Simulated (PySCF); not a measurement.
H$_{5}$NOSn

| atom | x (Å) | y (Å) | z (Å) |
| --- | --- | --- | --- |
| N | -0.6241 | -1.3776 | -0.6431 |
| O | 2.0330 | -0.7527 | -1.3128 |
| Sn | 0.5524 | -0.9767 | -2.7506 |
| H | -0.9502 | -2.3216 | -0.4329 |
| H | 0.2705 | -1.2072 | -0.1627 |
| H | -1.3181 | -0.7059 | -0.3136 |
| H | 0.7383 | -2.7831 | -2.8444 |
| H | 2.5635 | -1.5568 | -1.2274 |

Geometry: B3LYP-D3(BJ)/def2-SVP; core potentials replace the inner electrons of Sn.

Theory: PySCF 2.14.0, Gaussian-basis quantum chemistry of an isolated molecule with PySCF, energy and nuclear gradient, functional PBE0.

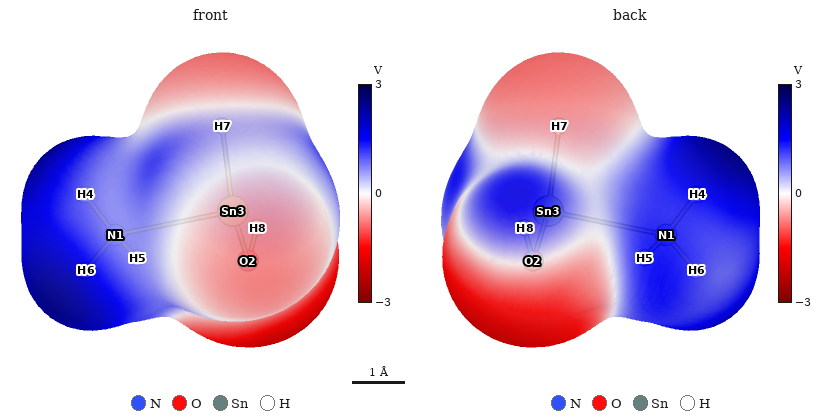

Figure 1. The molecular electrostatic potential painted on the density surface at 0.002 e/bohr³, seen from the front and from behind; red is negative and blue positive.

Which sites attract a positive test charge, and which a negative one?

Answer. A positive charge is drawn to the negative regions and a negative charge to the positive ones. The most negative region (about −2.1 V) lies over O2, the most positive (about +2.5 V) over H4 and H6. O2 is a likely acceptor of a hydrogen bond.

How polar is the molecule by this calculation?

Answer. Its dipole moment is 3.64 D.

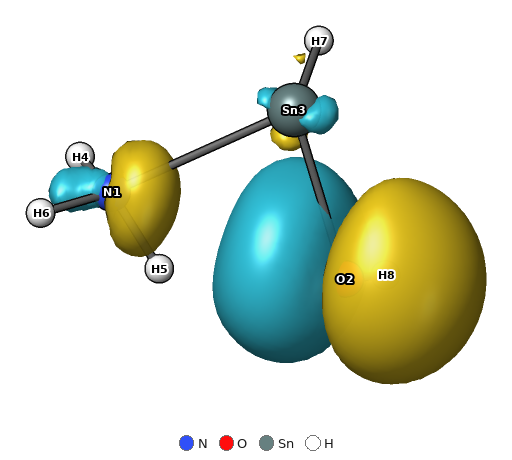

Figure 2. The HOMO−1 at ±0.1 Å⁻³ᐟ² (yellow and cyan are the two phases), seen across its widest extent.

Where does this orbital lie, and at what energy?

Answer. Its weight (Hirshfeld) is mainly on O2 (about 80 %); largely a lone pair of O2. Its energy is −7.91 eV.

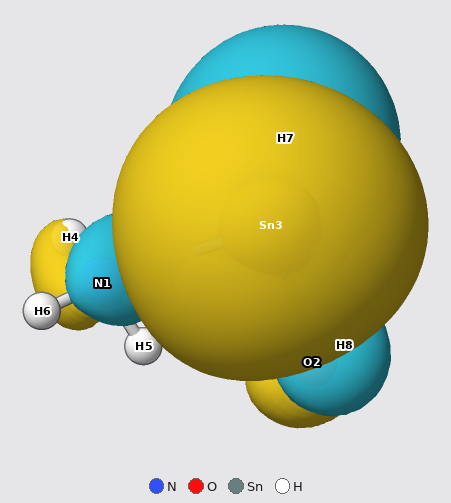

Figure 3. One frontier orbital at ±0.06 Å⁻³ᐟ² (yellow and cyan are the two phases), seen across its widest extent.

Which orbital is it: HOMO or LUMO?

Answer. The HOMO, at −6.10 eV. It lies mainly on Sn3 (about 65 %) and H7 (about 25 %).

Time and hardware: the PySCF run behind this (8 atoms in its input) took 53 s on 2 threads of Arm Neoverse V1. The host was shared, so the time is rough.
